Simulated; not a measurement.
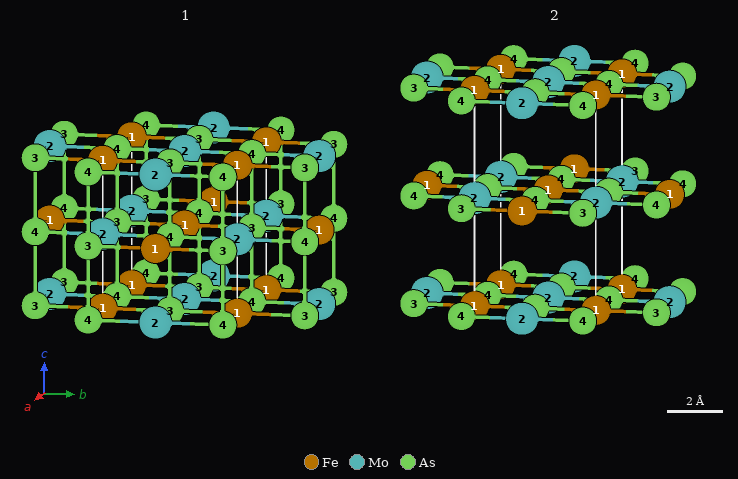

Two geometries of solid FeMoAs2 (a generated structure, set up in I4/mmm) (coarse preliminary run), drawn at one scale. One is the start of a relaxation, the other its converged end. Style: ball-and-stick. Shown: the conventional cell (2 times the calculation's cell), slightly off an axis. Lengths and directions refer to the drawn axes.

Computed with DFT PBE, scalar-relativistic, plane waves, PAW. Set-up: plane-wave cutoff 420 eV; k-point mesh 6 × 6 × 6; occupations gaussian; smearing width 0.1 eV; collinear spin; cell and atoms relaxed; force threshold 0.04 eV/Å; at most 70 steps.

**Which of the two is the end point?**

Structure 1 is the relaxed one. After 11 accepted moves (13 points after the start) the energy has fallen by 2.543 eV per cell of the calculation. All forces vanish by symmetry, so only the cell relaxes. The pressure goes from 22.29 to 0.01 GPa. The SCF was repeated twice at an unchanged geometry on a basis and grid sized afresh for the cell, which shifted the energy by 9.8 meV per cell of the calculation at most. No atom moves by more than 0.005 Å relative to the cell. The drawn cell changes as follows: a = b 4.538 → 5.041 Å (+11.1 %), c 8.003 → 5.495 Å (−31.3 %); the volume changes by −15.3 %. Near-neighbour distances that change, for instance: Fe1–Mo2 4.001 → 2.747 Å, As3–As4 4.001 → 2.747 Å, As3–As4 (another image) 3.209 → 3.565 Å, Mo2–As3 2.269 → 2.521 Å. New bonds form, among them: As3–As4 (4.00 → 2.75 Å). The space group stays I4/mmm (No. 139). Cost: 3.5 min on 1 thread of Intel(R) Xeon(R) Platinum 8259CL CPU @ 2.50GHz (Skylake/Cascade Lake) (shared host), peak memory 0.52 GiB.
